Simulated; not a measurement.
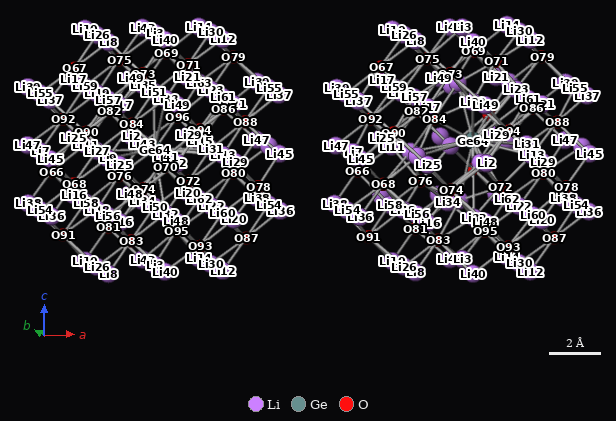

Two geometries of a defect cell of composition Li63GeO32 (cell charge −1), drawn at one scale. One is the start of a relaxation, the other its converged end. The picture is a ball-and-stick view of the atoms within 5.8 Å of the atom that moves most (axes of the cell of the calculation (origin shifted)), seen slightly off an axis.

Level of theory: DFT, PBEsol, PAW, plane waves. Settings: plane-wave cutoff 420 eV; k-point mesh 1 × 1 × 1; mesh shifted by (0.25, 0.25, 0.25); no spin polarisation; atoms relaxed in a fixed cell; force threshold 0.03 eV/Å; at most 80 steps.

Which of the two is the end point?

The right one is the relaxed one. The atom that moves furthest is Ge64 (0.64 Å along [1 −1 1]). Largest moves by element: Ge 0.64 Å, Li 0.47 Å, O 0.40 Å. The cell stays as it was. Near-neighbour distances that change, for instance: Ge64–O76 2.045 → 3.076 Å, Li61–Ge64 3.925 → 3.153 Å, Li41–O84 1.993 → 2.670 Å, Li51–O96 2.001 → 2.611 Å. Bond angles that change, for instance: O76–Li43–O96 109.1° → 141.8°, O76–Li27–O84 110.1° → 141.5°, O72–Li50–O76 111.7° → 142.7°. After 15 geometry steps the energy has fallen by 4.279 eV per cell of the calculation. Largest force component: 2.2 eV/Å at the start, 0.024 eV/Å at the end. Cost: 2.4 min on 7 threads of Arm Neoverse-V2, peak memory 1.7 GiB.

Limits of the set-up: the cell is charged, on a uniform background, and energies carry no finite-size correction.
